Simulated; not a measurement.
# LaOF (PbFCl type): how the settings move a calculation

Aim: see which settings change the result for LaOF (PbFCl type), by how much, and at what cost.

Method: reference: DFT PBE, scalar-relativistic, plane waves, PAW.

2 further runs of the same task are left out: 1 that didn't finish, 1 set aside as unsound or not needed. Runs told in other sessions of the task aren't counted.

## Step 1: Starting point

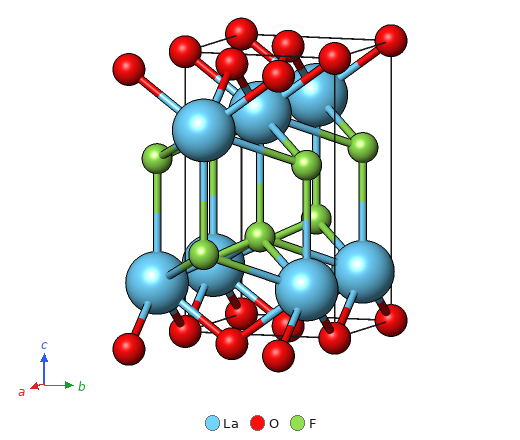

Start, viewed slightly off an axis; lanthanum blue, oxygen red, fluorine green. 2×1×1 cells are drawn. Atoms on the faces are drawn again on the opposite ones.

Coordinates:

```
CELL_PARAMETERS angstrom
3.80684 0.00000 0.00000
0.00000 3.80684 0.00000
0.00000 0.00000 6.71152
ATOMIC_POSITIONS crystal
La 0.50000 0.00000 0.20580
La 0.00000 0.50000 0.79420
O 0.00000 0.00000 0.00000
O 0.50000 0.50000 0.00000
F 0.50000 0.00000 0.64970
F 0.00000 0.50000 0.35030
```

## Step 2: The reference run

input.yaml reads:

```yaml
crystal:
  lattice:
    - [3.8068398839, 0.0, 0.0]
    - [0.0, 3.8068398839, 0.0]
    - [0.0, 0.0, 6.711523552]
  atoms:
    - { symbol: La, position: [0.5, 0.0, 0.2058] }
    - { symbol: La, position: [0.0, 0.5, 0.7942] }
    - { symbol: O, position: [0.0, 0.0, 0.0] }
    - { symbol: O, position: [0.5, 0.5, 0.0] }
    - { symbol: F, position: [0.5, 0.0, 0.6497] }
    - { symbol: F, position: [0.0, 0.5, 0.3503] }
basis:
  ecutwfc: 420
  ecutrho_ratio: 4
kpoints:
  mp_grid: { grid: [6, 6, 4] }
hamiltonian:
  xc: pbe
scf:
  occupations: { method: gaussian, width: 0.05 }
output:
  forces: true
  stress: true
  eigenvalues: true
relax:
  f_tol: 0.015
  max_steps: 40
  cell: { stress_tol: 0.15, fix: [volume] }
```

Launch:

```console
$ dft run input.yaml --threads 8 --pin off --max-ram 12288MiB --backend cpu --events-out ev --progress --plain --runs-dir out
```

Excerpt of the output:

```text
[...]
Basis set: ecut = 420 eV, 1879 PW (Γ), exchange–correlation on 54×54×90 points (8 copies of the dense FFT grid, shifted against one another)
[...]
k-points: 30 of 144
[...]
SCF iter   1: F=—  HF=-15263.339626 eV  |F-HF|=—  |Δ(HF+E_count)|=         —  Δρ=2.94e-3  dr2=6.45e-3  ethr=1.77e-3  ⟨swp⟩=5.4  Hψ=3845  notcnv=0
preconditioner: auto → Resta (q_TF=auto, 2.425 Å⁻¹)  ε∞=4.7  [insulator: Δε(μ)=3.626 eV  Ē_g=13.005 eV  σ=0.050 eV  W_gap=1.00  n_scr=20 (ndim 8)  ℏωp=25.0 eV  f_vac=0.045  D(μ)=0.00/eV (n_scr^D=0)  ε∞_Penn≈4.7]
SCF iter   2: F=—  HF=-15263.340135 eV  |F-HF|=—  |Δ(HF+E_count)|=   5.09e-4  Δρ=1.53e-3  dr2=1.14e-3  ethr=1.34e-5  ⟨swp⟩=3.6  Hψ=2161  notcnv=0  defer=22
[...]
relax step   1: F+E_penalty+E_count = -15263.34075127 eV  Δ(F+E_penalty+E_count) = +0.000e0 eV  max|allowed force component| = 7.162e-1 eV/Å  Δτ_max = 0.0000 Å  P = -1.113 GPa  Ω = 97.264 Å³  fix = [volume]  reactions: volume -1.113 GPa  (7 SCF iters, dr2 thre
Basis set: ecut = 420 eV, 1925 PW (Γ), exchange–correlation on 54×54×90 points (8 copies of the dense FFT grid, shifted against one another)
[...]
relax step   2: F+E_penalty+E_count = -15263.62152071 eV  Δ(F+E_penalty+E_count) = -2.808e-1 eV  max|allowed force component| = 1.649e0 eV/Å  Δτ_max = 0.1960 Å  P = +2.008 GPa  Ω = 97.264 Å³  energy of the carried Pulay correction = +1.589e-14 eV  fix = [volum
Basis set: ecut = 420 eV, 1885 PW (Γ), exchange–correlation on 54×54×90 points (8 copies of the dense FFT grid, shifted against one another)
[...]
relax step   3: F+E_penalty+E_count = -15263.80996906 eV  Δ(F+E_penalty+E_count) = -1.884e-1 eV  max|allowed force component| = 1.006e0 eV/Å  Δτ_max = 0.0580 Å  P = +1.311 GPa  Ω = 97.264 Å³  energy of the carried Pulay correction = +1.962e-16 eV  fix = [volum
Basis set: ecut = 420 eV, 1893 PW (Γ), exchange–correlation on 54×54×90 points (8 copies of the dense FFT grid, shifted against one another)
[...]
relax step   4: F+E_penalty+E_count = -15263.76727008 eV  Δ(F+E_penalty+E_count) = +4.270e-2 eV  max|allowed force component| = 7.312e-1 eV/Å  Δτ_max = 0.1429 Å  P = +2.345 GPa  Ω = 97.264 Å³  energy of the carried Pulay correction = -4.905e-17 eV  fix = [volu
[...]
relax step   5: F+E_penalty+E_count = -15263.84972299 eV  Δ(F+E_penalty+E_count) = -3.975e-2 eV  max|allowed force component| = 1.116e-1 eV/Å  Δτ_max = 0.0477 Å  P = -0.307 GPa  Ω = 97.264 Å³  energy of the carried Pulay correction = +9.810e-17 eV  fix = [volu
[...]
relax step   6: F+E_penalty+E_count = -15263.85090640 eV  Δ(F+E_penalty+E_count) = -1.183e-3 eV  max|allowed force component| = 2.003e-3 eV/Å  Δτ_max = 0.0125 Å  P = +0.044 GPa  Ω = 97.264 Å³  fix = [volume]  reactions: volume +0.044 GPa  (5 SCF iters, dr2 thr
[...]
SCF iter   6: F=-15263.883852 eV  HF=-15263.883852 eV  |F-HF|=1.51e-10  |Δ(HF+E_count)|=   1.12e-9  Δρ=4.35e-7  dr2=1.91e-10  ethr=1.12e-12  ⟨swp⟩=4.0  Hψ=3180  notcnv=0
[...]
relax step  10: F+E_penalty+E_count = -15263.88385169 eV  Δ(F+E_penalty+E_count) = -8.481e-5 eV  max|allowed force component| = 1.754e-3 eV/Å  Δτ_max = 0.0000 Å  P = +0.732 GPa  Ω = 97.264 Å³  fix = [volume]  reactions: volume +0.732 GPa  stress off target by 
[...]
SCF converged after 6 iterations
Free energy (F): -15263.883852 eV
[...]
E sigma→0 (E₀):  -15263.883852 eV
Fermi energy:    10.006441 eV
[...]
  P = ⅓ Tr σ = 0.7320 GPa (7.320 kbar)
[...]
--- Relaxed structure (8 steps of the walk, 7 accepted, 2 SCFs on fresh bases) ---
[...]
```

It took 9.3 s on 8 threads of Arm Neoverse V2, shared host; peak memory 0.56 GiB.

## Step 3: Changed: ecutwfc 14.7 Ry

input.yaml reads:

```yaml
crystal:
  lattice:
    - [4.019444165488, 6.576259405049e-34, 6.875154048871e-34]
    - [6.576259405049e-34, 4.019444165488, 1.285359792805e-33]
    - [1.212101368323e-33, 2.266111206486e-33, 6.020302859443]
  atoms:
    - { symbol: La, position: [0.5, 1.15938405357e-35, 0.2060546513985] }
    - { symbol: La, position: [-8.59002385424e-34, 0.5, 0.7939453486015] }
    - { symbol: O, position: [2.252367008207e-33, -2.097431151458e-34, 2.869586807623e-34] }
    - { symbol: O, position: [0.5, 0.5, -2.582628126861e-34] }
    - { symbol: F, position: [0.5, 1.728536225322e-34, 0.6097241044261] }
    - { symbol: F, position: [-1.541976786414e-33, 0.5, 0.3902758955739] }
basis:
  ecutwfc: "14.7 Ry"
  ecutrho_ratio: 4
kpoints:
  mp_grid: { grid: [6, 6, 4] }
hamiltonian:
  xc: pbe
scf:
  occupations: { method: gaussian, width: 0.05 }
output:
  forces: true
  stress: true
```

Launch:

```console
$ dft run input.yaml --threads 8 --pin off --max-ram 12288MiB --backend cpu --events-out ev --progress --plain --runs-dir out
```

The log of the run:

```text
Warning: basis.ecutwfc = 200.00368890801178 eV is below the records' recommended 420 eV, and the density's cutoff is lower with it unless basis.ecutrho_ratio is high enough to keep the records' density cutoff: compare with a run at a higher cutoff
Warning: basis.ecutrho_ratio = 4 (ecutrho = 800.0147556320471 eV) is below the records' recommended 1680 eV
Warning: RAYON_NUM_THREADS=8 ignored (pool sized by the plan → 8); use --threads N
Engine: dft, aarch64-unknown-linux-gnu
Pseudopotentials: kind: paw
Pseudopotential: La, paw, valence charge 11, recommended cutoff 420 eV (normal), La.paw
Pseudopotential: O, paw, valence charge 6, recommended cutoff 420 eV (normal), O.paw
Pseudopotential: F, paw, valence charge 7, recommended cutoff 420 eV (normal), F.paw
Functional definition: PBE
  parameter kappa = 0.804
  parameter beta = 0.06672455060314922
  exchange = pbe_x(kappa = kappa, mu = beta*pi^2/3)
  correlation = pbe_c(beta = beta)
Crystal: 6 atoms, lattice volume = 97.264 Å³
Basis set: ecut = 200.00368890801178 eV, 649 PW (Γ), exchange–correlation on 40×40×60 points (8 copies of the dense FFT grid, shifted against one another)
Bands: 30, of which v1, the nominal top of the filled ones, is band 24 counted from 1 (23 counted from 0)
Symmetry: 16 space group operations
Space group: P4/nmm (ITA 129), of the structure as read, at distance tolerance 4.6e-5 Å
k-points: 30 of 144
Non-local potential: La, projectors of the file, l = 0: 3, l = 1: 2, l = 2: 2, l = 3: 3
Non-local potential: O, projectors of the file, l = 0: 2, l = 1: 2, l = 2: 1
Non-local potential: F, projectors of the file, l = 0: 2, l = 1: 2, l = 2: 1
PAW form: soft (Blöchl's): semilocal exchange-correlation on the pseudo side does not see the compensation charge
PAW one-centre angular grid: La, 590 points (default); XC on 64 Gauss nodes
PAW one-centre angular grid: O, 110 points (default); XC on 64 Gauss nodes
PAW one-centre angular grid: F, 110 points (default); XC on 64 Gauss nodes
Initial density: superposition of atomic densities (neutral atoms: chi_scale 0, normalization atom), corrected by the library's trained network
Initial wavefunctions: pseudopotential atomic-orbital guess
Functional: x = pbe(κ = 0.804, μ = 0.2195149727645171), c = pbe(β = 0.06672455060314922)
SCF iter   1: F=—  HF=-15231.368967 eV  |F-HF|=—  |Δ(HF+E_count)|=         —  Δρ=1.71e-1  dr2=1.14e1  ethr=1.77e-3  ⟨swp⟩=5.2  Hψ=3843  notcnv=0
preconditioner: auto → Resta (q_TF=auto, 2.425 Å⁻¹)  ε∞=4.4  [insulator: Δε(μ)=3.492 eV  Ē_g=13.580 eV  σ=0.050 eV  W_gap=1.00  n_scr=20 (ndim 8)  ℏωp=25.0 eV  f_vac=0.034  D(μ)=0.00/eV (n_scr^D=0)  ε∞_Penn≈4.4]
SCF iter   2: F=—  HF=-15227.862585 eV  |F-HF|=—  |Δ(HF+E_count)|=    3.51e0  Δρ=4.47e-2  dr2=7.60e-1  ethr=1.77e-3  ⟨swp⟩=4.0  Hψ=2476  notcnv=0  defer=54
SCF iter   3: F=—  HF=-15227.782727 eV  |F-HF|=—  |Δ(HF+E_count)|=   7.99e-2  Δρ=2.45e-2  dr2=1.70e-1  ethr=1.58e-3  ⟨swp⟩=3.2  Hψ=1483  notcnv=0  defer=28
automatic band count: iteration 3 solves 29 bands in place of 30: the levels show a gap, and the empty bands left out lie too high to hold charge; the band table lists the bands solved (type scf.n_extra_bands for more)
SCF iter   4: F=—  HF=-15227.761027 eV  |F-HF|=—  |Δ(HF+E_count)|=   2.17e-2  Δρ=4.65e-3  dr2=1.49e-2  ethr=3.55e-4  ⟨swp⟩=3.1  Hψ=1460  notcnv=0  defer=29
SCF iter   5: F=—  HF=-15227.757481 eV  |F-HF|=—  |Δ(HF+E_count)|=   3.55e-3  Δρ=6.07e-4  dr2=3.27e-4  ethr=3.10e-5  ⟨swp⟩=2.1  Hψ=1558  notcnv=0  defer=29
SCF iter   6: F=—  HF=-15227.757434 eV  |F-HF|=—  |Δ(HF+E_count)|=   4.73e-5  Δρ=1.56e-4  dr2=3.09e-5  ethr=6.81e-7  ⟨swp⟩=2.0  Hψ=1560  notcnv=0  defer=29
SCF iter   7: F=—  HF=-15227.754063 eV  |F-HF|=—  |Δ(HF+E_count)|=   3.37e-3  Δρ=3.46e-5  dr2=1.31e-6  ethr=6.45e-8  ⟨swp⟩=2.0  Hψ=1502  notcnv=0  defer=29
SCF iter   8: F=-15227.754064 eV  HF=-15227.754064 eV  |F-HF|=2.76e-8  |Δ(HF+E_count)|=   5.27e-7  Δρ=6.38e-6  dr2=3.86e-8  ethr=2.08e-10  ⟨swp⟩=4.1  Hψ=3122  notcnv=0
SCF 1 converged in 8 iterations: F = -15227.754064 eV  dr2 = 3.86e-8
SCF converged after 8 iterations
Free energy (F): -15227.754064 eV
Harris-Foulkes:  -15227.754064 eV  (|F-HF|=2.76e-8)
Internal energy: -15227.754064 eV  (E = F + TS)
E sigma→0 (E₀):  -15227.754064 eV
Fermi energy:    10.319802 eV
--- Per-component energies (eV) ---
  E_band       = -107.806566
  E_kinetic    = 1232.520210
  E_local      = -2385.869231  (includes V_loc(G=0)·N_el)
  E_nonlocal   = 350.162716
  E_hartree    = 858.285666
  E_xc         = -615.149827
  E_vxc        = -725.870823  (∫ρ·V_xc dr)
  E_paw        = -11516.952009  (= ΣΔE_a)
  E_vpaw       = -295.410806  (= ΣTr[D̂ρ^β])
  E_aug_tail   = 0.092865  (compensation charges beyond the density's cutoff)
  E_ewald      = -3150.844454
  E_smearing   = -0.000000  (= −TS)
  E_closure    = -0.000000  (closes the sum)
  Σ components = -15227.754064   (vs F -15227.754064, Δ=0.00e0)
--- Forces (eV/Å), atoms counted from 1 ---
  atom   1  La     0.00000000     0.00000000    -0.51198196
  atom   2  La    -0.00000000    -0.00000000     0.51198196
  atom   3  O      0.00000000    -0.00000000     0.00000000
  atom   4  O     -0.00000000     0.00000000    -0.00000000
  atom   5  F      0.00000000     0.00000000    -0.20037658
  atom   6  F     -0.00000000    -0.00000000     0.20037658
  max |Σ_I F_I| component: 5.55e-17 eV/Å
--- Stress (GPa, compression-positive) ---
       -4.338804      -0.000000      -0.000000
       -0.000000      -4.338804       0.000000
       -0.000000       0.000000      -8.340968
  P = ⅓ Tr σ = -5.6729 GPa (-56.729 kbar)
```

Wall time 0.4 s (8 threads of Arm Neoverse V2, shared host); peak memory 0.37 GiB.

Changing the cutoff moves the energy by +6.02 eV/atom, and the pressure goes from 0.7 to -5.7 GPa, the gap on the mesh goes from 4.39 to 4.36 eV and the largest force goes from 0.00 to 0.51 eV/Å. The lower cutoff gives the higher energy: the smaller basis describes the state less well. The log warns that the cutoff is under what these potentials recommend, so the shift is basis error. These settings are too coarse to quote as the system's properties.

## Step 4: Variant: symmetry.detect false, mixing.algorithm broyden, mixing.beta 0.5

input.yaml reads:

```yaml
crystal:
  lattice:
    - [4.019444165488, 6.576259405049e-34, 6.875154048871e-34]
    - [6.576259405049e-34, 4.019444165488, 1.285359792805e-33]
    - [1.212101368323e-33, 2.266111206486e-33, 6.020302859443]
  atoms:
    - { symbol: La, position: [0.5, 1.15938405357e-35, 0.2060546513985] }
    - { symbol: La, position: [-8.59002385424e-34, 0.5, 0.7939453486015] }
    - { symbol: O, position: [2.252367008207e-33, -2.097431151458e-34, 2.869586807623e-34] }
    - { symbol: O, position: [0.5, 0.5, -2.582628126861e-34] }
    - { symbol: F, position: [0.5, 1.728536225322e-34, 0.6097241044261] }
    - { symbol: F, position: [-1.541976786414e-33, 0.5, 0.3902758955739] }
  symmetry: { detect: false }
basis:
  ecutwfc: 420
  ecutrho_ratio: 4
kpoints:
  mp_grid: { grid: [6, 6, 4] }
hamiltonian:
  xc: pbe
scf:
  occupations: { method: gaussian, width: 0.05 }
  mixing: { algorithm: broyden, beta: 0.5 }
output:
  forces: true
  stress: true
```

Launch:

```console
$ dft run input.yaml --threads 8 --pin off --max-ram 12288MiB --backend cpu --events-out ev --progress --plain --runs-dir out
```

The log of the run:

```text
Warning: RAYON_NUM_THREADS=8 ignored (pool sized by the plan → 8); use --threads N
[... 10 set-up lines as earlier in the session ...]
Crystal: 6 atoms, lattice volume = 97.264 Å³
Basis set: ecut = 420 eV, 1901 PW (Γ), exchange–correlation on 54×54×90 points (8 copies of the dense FFT grid, shifted against one another)
Bands: 30, of which v1, the nominal top of the filled ones, is band 24 counted from 1 (23 counted from 0)
Symmetry: 1 space group operations
k-points: 76 of 144 (time reversal used)
[... 10 set-up lines as earlier in the session ...]
SCF iter   1: F=—  HF=-15263.883083 eV  |F-HF|=—  |Δ(HF+E_count)|=         —  Δρ=2.60e-3  dr2=6.91e-3  ethr=1.77e-3  ⟨swp⟩=5.2  Hψ=9758  notcnv=0
preconditioner: auto → Resta (q_TF=auto, 2.425 Å⁻¹)  ε∞=4.6  [insulator: Δε(μ)=4.427 eV  Ē_g=13.141 eV  σ=0.050 eV  W_gap=1.00  n_scr=20 (ndim 8)  ℏωp=25.0 eV  f_vac=0.035  D(μ)=0.00/eV (n_scr^D=0)  ε∞_Penn≈4.6]
SCF iter   2: F=—  HF=-15263.883324 eV  |F-HF|=—  |Δ(HF+E_count)|=   2.41e-4  Δρ=1.29e-3  dr2=1.49e-3  ethr=1.44e-5  ⟨swp⟩=3.3  Hψ=5438  notcnv=0  defer=47  κ⁻¹=1.0e0(r=1)
SCF iter   3: F=—  HF=-15263.883741 eV  |F-HF|=—  |Δ(HF+E_count)|=   4.16e-4  Δρ=4.55e-4  dr2=2.89e-4  ethr=3.11e-6  ⟨swp⟩=2.3  Hψ=3801  notcnv=0  defer=47  κ⁻¹=2.0e-1(r=2)
SCF iter   4: F=—  HF=-15263.883834 eV  |F-HF|=—  |Δ(HF+E_count)|=   9.35e-5  Δρ=2.05e-4  dr2=5.26e-5  ethr=6.02e-7  ⟨swp⟩=2.0  Hψ=3605  notcnv=0  defer=47  κ⁻¹=6.3e-3(r=3)
SCF iter   5: F=—  HF=-15263.883848 eV  |F-HF|=—  |Δ(HF+E_count)|=   1.37e-5  Δρ=6.52e-5  dr2=6.00e-6  ethr=1.10e-7  ⟨swp⟩=2.6  Hψ=3973  notcnv=0  defer=47  κ⁻¹=2.4e-3(r=4)
SCF iter   6: F=—  HF=-15263.883849 eV  |F-HF|=—  |Δ(HF+E_count)|=   7.60e-7  Δρ=4.65e-5  dr2=9.73e-7  ethr=1.25e-8  ⟨swp⟩=2.0  Hψ=3346  notcnv=0  defer=47  κ⁻¹=8.2e-5(r=5)
SCF iter   7: F=-15263.883852 eV  HF=-15263.883852 eV  |F-HF|=7.49e-8  |Δ(HF+E_count)|=   2.80e-6  Δρ=7.90e-6  dr2=4.91e-8  ethr=2.08e-10  ⟨swp⟩=3.2  Hψ=9881  notcnv=0
SCF 1 converged in 7 iterations: F = -15263.883852 eV  dr2 = 4.91e-8
SCF converged after 7 iterations
Stability not checked: this state was not tested for a lower state beside it, because the mixer in use, unlike msr1, does not test its closes by its own steps (another_mixer; see scf.mixing.algorithm and scf.lower_state_search)
Free energy (F): -15263.883852 eV
Harris-Foulkes:  -15263.883852 eV  (|F-HF|=7.49e-8)
Internal energy: -15263.883852 eV  (E = F + TS)
E sigma→0 (E₀):  -15263.883852 eV
Fermi energy:    10.006402 eV
--- Per-component energies (eV) ---
  E_band       = -94.328017
  E_kinetic    = 1150.686982
  E_local      = -2461.186156  (includes V_loc(G=0)·N_el)
  E_nonlocal   = 434.804922
  E_hartree    = 902.648327
  E_xc         = -589.273112
  E_vxc        = -692.260481  (∫ρ·V_xc dr)
  E_paw        = -11550.729318  (= ΣΔE_a)
  E_vpaw       = -331.678705  (= ΣTr[D̂ρ^β])
  E_aug_tail   = 0.008957  (compensation charges beyond the density's cutoff)
  E_ewald      = -3150.844454
  E_smearing   = -0.000000  (= −TS)
  E_closure    = -0.000000  (closes the sum)
  Σ components = -15263.883852   (vs F -15263.883852, Δ=0.00e0)
--- Forces (eV/Å), atoms counted from 1 ---
  atom   1  La    -0.00000005     0.00000010     0.00170882
  atom   2  La     0.00000002    -0.00000003    -0.00170941
  atom   3  O      0.00000002     0.00000002     0.00000029
  atom   4  O     -0.00000008    -0.00000005     0.00000028
  atom   5  F     -0.00000008    -0.00000011    -0.00113809
  atom   6  F     -0.00000003     0.00000008     0.00113801
  max |Σ_I F_I| component: 1.90e-7 eV/Å
--- Stress (GPa, compression-positive) ---
        0.764186      -0.000000      -0.000000
       -0.000000       0.764186       0.000000
       -0.000000       0.000000       0.668072
  P = ⅓ Tr σ = 0.7321 GPa (7.321 kbar)
```

Run time: 2.5 s. Hardware: 8 threads of Arm Neoverse V2, shared host; peak memory 0.52 GiB.

Same state: the changed use of symmetry and mixing leaves the energy within 0.5 meV/atom.

(Continued in part 2 of 2.)
